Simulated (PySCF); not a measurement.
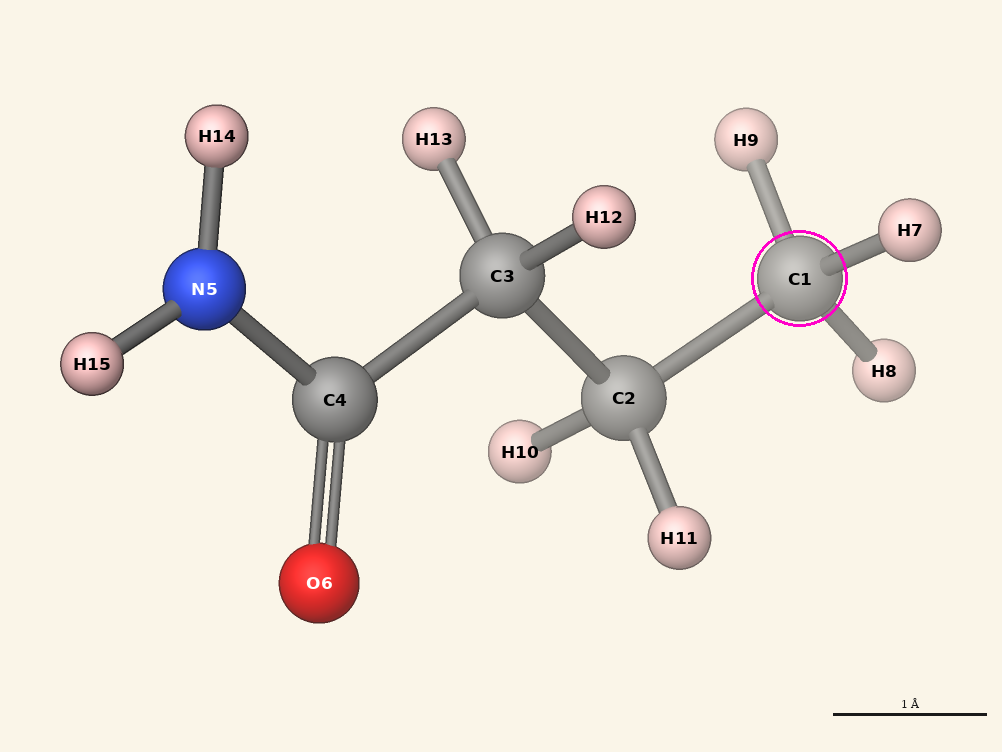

Orthographic view. Distant atoms are faded towards the background colour. The computed structure is the end point of a PBE0-D3(BJ)/def2-SVP optimisation. No frequency run is at hand to confirm it as a minimum.

Question: Which atoms are bonded to the circled atom?

Answer: The circled atom is C1; it is bonded to C2, H7, H8, H9.

Question: Of C2 and H10, which is nearer the viewer?

Answer: C2; the bond to H10 points away from the viewer, so it looks shorter than its 1.10 Å.

Question: Which two atoms are farthest apart in space?

Answer: H8 and H15, 6.73 Å.

Question: What is the shortest path along bonds from the circled atom to O6?

Answer: C1–C2–C3–C4–O6, 4 bonds; through space the two are 4.31 Å apart.

The PBE0-D3(BJ)/def2-SVP geometry optimisation behind this (15 atoms in its input) needed 38 s of wall time on one thread (processor not recorded).
